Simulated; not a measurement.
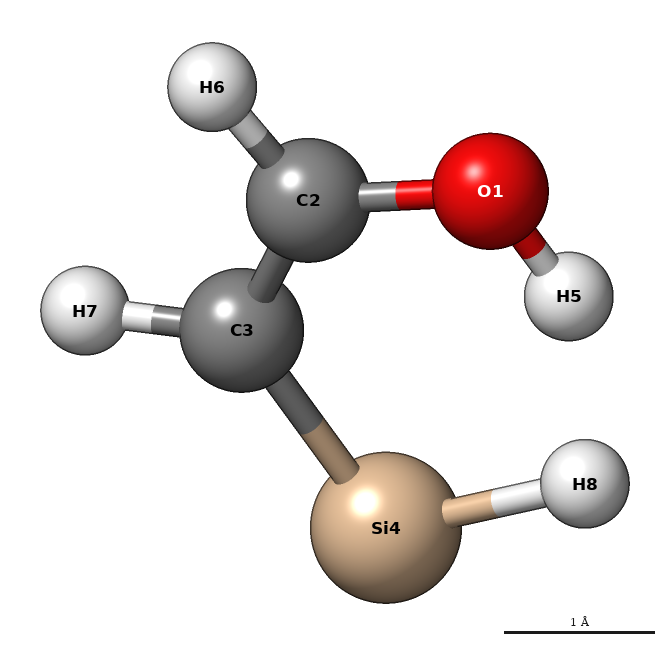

The view is orthographic, and the bar gives the scale. The computed structure is the end point of a PBE0-D4/def2-TZVP optimisation. No frequency run is at hand to confirm it as a minimum.

Reconstruct the coordinates (Å) as seen: x to the right, y up, z towards the viewer, origin at the mean of the atomic positions.

```xyz
8
C2H4OSi
O    0.87   0.75   1.00
C   -0.34   0.69   0.50
C   -0.79  -0.18  -0.45
Si   0.18  -1.50  -1.29
H    1.40   0.05   0.55
H   -0.99   1.45   0.94
H   -1.83  -0.05  -0.72
H    1.50  -1.20  -0.54
```

Timing: the PBE0-D4/def2-TZVP run behind this (8 atoms in its input) needed 21 s of wall time on 2 threads of Arm Neoverse V2. The host was shared, and the program was a development build.
